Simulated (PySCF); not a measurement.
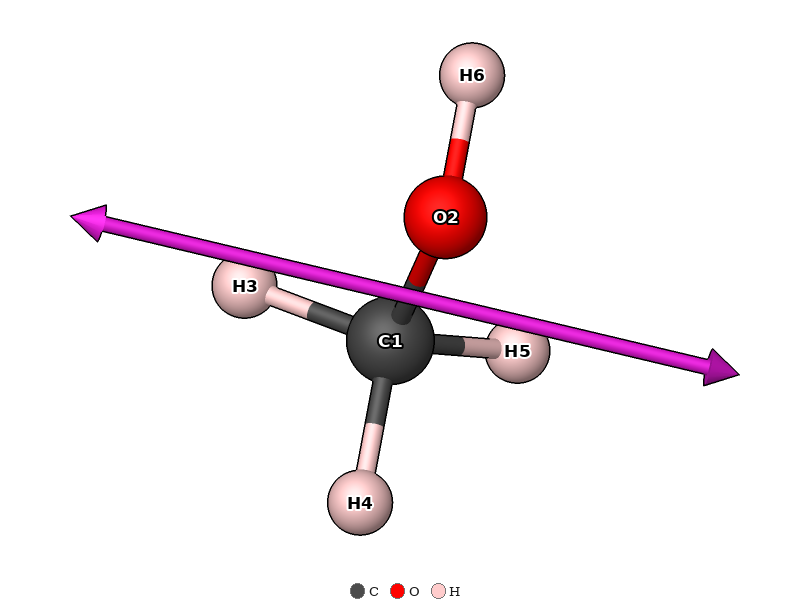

The double arrow shows the direction of the transition dipole to excited singlet state 2 (its length means nothing). The geometry was computed by an optimisation with PBE0-D3(BJ)/def2-SVP. No frequency run is at hand to confirm it as a minimum. Properties computed with TDDFT LDA/def2-SVPD, vertical, gas phase, core orbitals frozen in the response (PySCF 2.14.0).

Question. Give its energy, strength and character.

Answer. 7.24 eV (171 nm), oscillator strength 0.033, mainly HOMO → LUMO+1 (weight 0.99); transition dipole 1.10 D.

Run time: the TDDFT LDA/def2-SVPD run behind this (6 atoms in its input) needed 4.5 s of wall time on one thread of Arm Neoverse N1, with a peak memory of 0.41 GiB. The host was shared with other jobs.
